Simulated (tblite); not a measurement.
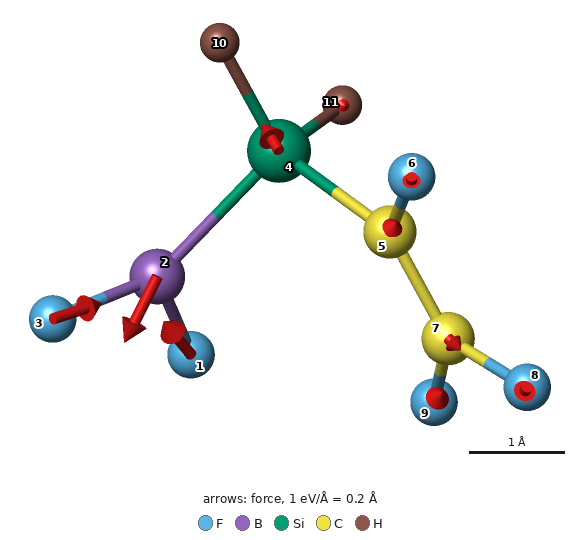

Starting geometry of C₂H₂BF₅Si with the computed forces as red arrows. Style: ball-and-stick. Shown at a tilt.

All numbers below come from GFN2-xTB geometry optimisation, gas phase in tblite 0.8.0. 

What follows when this structure is relaxed?

It isn't relaxed: the largest force vector, on B2, is 3.98 eV/Å. The final displacements follow the starting forces only in part (cosine between the two patterns 0.36). Over 96 geometry steps the energy falls by 0.987 eV. F1 moves most after the best rigid fit: 1.07 Å. By element the largest moves are F 1.07 Å, C 0.23 Å, B 0.20 Å, H 0.17 Å, Si 0.10 Å. Among the contacts that change: B2–F3 1.445 → 1.315 Å, Si4–C5 1.840 → 1.911 Å, B2–Si4 1.931 → 1.989 Å, C7–F8 1.352 → 1.323 Å. Among the angles between lasting bonds that change: C5–C7–F8 117.7° → 128.7°, C5–Si4–H10 111.2° → 102.7°, B2–Si4–H11 106.7° → 114.8°. Among other motions, groups turn about B2–Si4 by about 45°. Cost: 0.96 s on 1 thread of Arm Neoverse N1 (shared host).
